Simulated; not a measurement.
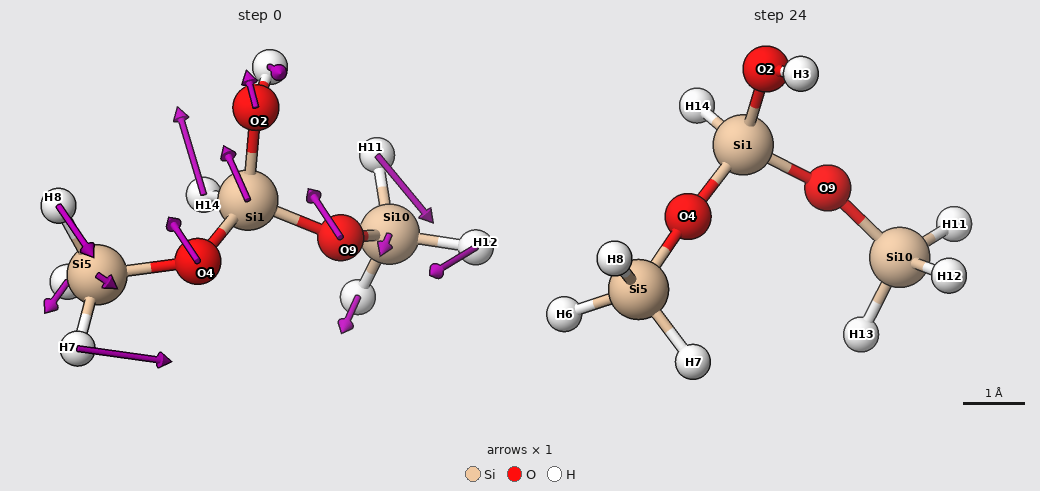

The structure of Si3H8O3 before (left) and after (right) a relaxation, at one scale. The purple arrows give the displacements, at their true length.

Style: ball-and-stick. Shown at a tilt.

The run prepares the start of a later molecular dynamics calculation, from a guessed geometry.

Level of theory: RKS PBE0-D4/6-31G.

Input file:
```yaml
crystal:
  periodic: [false, false, false]
  atoms:
    - { symbol: Si, position_ang: [0.0, 0.0, 0.0] }
    - { symbol: O, position_ang: [0.0, 0.0, 1.68] }
    - { symbol: H, position_ang: [-0.9095, -0.2814, 2.0171] }
    - { symbol: O, position_ang: [1.5842, 0.0, -0.5594] }
    - { symbol: Si, position_ang: [2.4906, -1.3762, -0.8866] }
    - { symbol: H, position_ang: [1.6598, -2.3521, -1.5857] }
    - { symbol: H, position_ang: [3.6318, -1.0202, -1.7249] }
    - { symbol: H, position_ang: [2.9691, -1.9538, 0.366] }
    - { symbol: O, position_ang: [-0.7913, 1.3709, -0.5594] }
    - { symbol: Si, position_ang: [-2.4002, 1.4263, -1.0396] }
    - { symbol: H, position_ang: [-3.2124, 0.6421, -0.1138] }
    - { symbol: H, position_ang: [-2.862, 2.8114, -1.0378] }
    - { symbol: H, position_ang: [-2.5267, 0.8736, -2.385] }
    - { symbol: H, position_ang: [-0.6877, -1.1914, -0.4862] }
basis:
  gaussian: { orbitals: "6-31G" }
hamiltonian:
  xc: pbe0
  dispersion: d4
relax:
  f_tol: 0.02
  max_steps: 40
```

Launched with:
```bash
dft run input.yaml --threads 1 --pin off --max-ram 2048MiB --backend cpu --events-out ev --progress --plain --runs-dir out
```

> What changed between the two?

The energy falls by 23.3 kcal/mol in 23 accepted moves (24 points after the start). Largest force component: 1.8 eV/Å at the start, 0.019 eV/Å at the end. The line search rejected the trial step at point 12 of the run, counted from 0. The largest move after the best rigid fit is that of H7, 1.73 Å. By element the largest moves are H 1.73 Å, O 1.35 Å, Si 1.19 Å. Some distances before and after: Si1–Si5 2.980 → 3.353 Å, Si1–Si10 2.979 → 3.323 Å, Si10–H12 1.460 → 1.505 Å, O2–H3 1.010 → 0.966 Å. Bond angles that change, for instance: Si1–O4–Si5 125.0° → 175.1°, Si1–O9–Si10 125.0° → 162.0°, Si1–O2–H3 109.5° → 125.6°. Among other motions, groups turn about Si1–O9 by about 145°, Si1–O2 by about 130°, O9–Si10 by about 120°.

Limits of the set-up: the basis has no polarisation functions, which atoms past neon need.

Run time: the PBE0-D4/6-31G relaxation behind this (14 atoms in its input) needed 2.3 min of wall time on one thread of Arm Neoverse V2, with a peak memory of 0.2 GiB. The host was shared with other jobs. The program was a development build.
